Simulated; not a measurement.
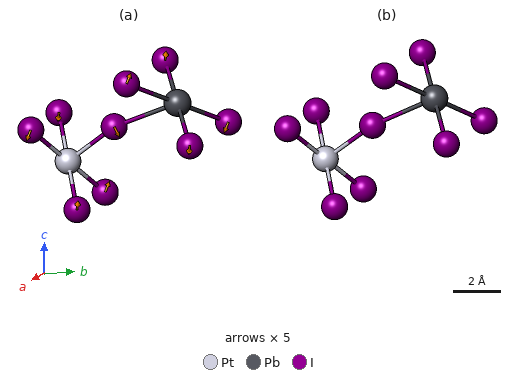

The structure of crystalline PtPbI₆ (built on the LaAlH6-166 type type) before (left) and after (right) a relaxation, at one scale. The orange arrows give the displacements (the part carried along by the change of the cell is left out), magnified 5 times.

A ball-and-stick model of the atoms within 5.0 Å of the atom that moves most (axes of the conventional cell (3 times the calculation's cell)), seen slightly off an axis. Lengths and directions refer to the drawn axes.

Computed with DFT, r2SCAN+rVV10, plane waves, PAW. Set-up: plane-wave cutoff 500 eV; k-point mesh 4 × 4 × 4; occupations fermi dirac; smearing width 0.03 eV; no spin polarisation; cell and atoms relaxed; force threshold 0.01 eV/Å; at most 120 steps.

Q: What changed between the two?

A: The largest moves relative to the cell, 0.11 Å, are those of I atoms. Pb and Pt stay in place. The volume changes by +2.3 %, with a = b 8.643 → 8.598 Å (−0.5 %), c 17.589 → 18.185 Å (+3.4 %). Some distances before and after: I–Pt 2.689 → 2.698 Å. Bond angles that change, for instance: Pt–I–Pb 165.1° → 169.0°. The space group stays R-3m (No. 166). The energy falls by 38.5 meV per cell of the calculation in 4 accepted moves (6 points after the start). The largest force component goes from 0.09 to 0.0077 eV/Å. Pressure: 0.58 GPa at the start and 0.00 GPa at the end. The line search rejected the trial step at point 1 of the run, counted from 0. At 1 point the geometry stayed and the basis and grid were re-selected for the new cell (energy shift of 1.2 meV per cell of the calculation at most each time).

Timing: the r2SCAN+rVV10 relaxation behind this (8 atoms in its input) took 2.7 min on 4 threads of Arm Neoverse V1, with a peak memory of 2.4 GiB. The command was `dft run input.yaml --threads 4 --pin off --max-ram 4608MiB --backend cpu --events-out ev --progress --plain --runs-dir out`. The host was shared, and the program was a development build.
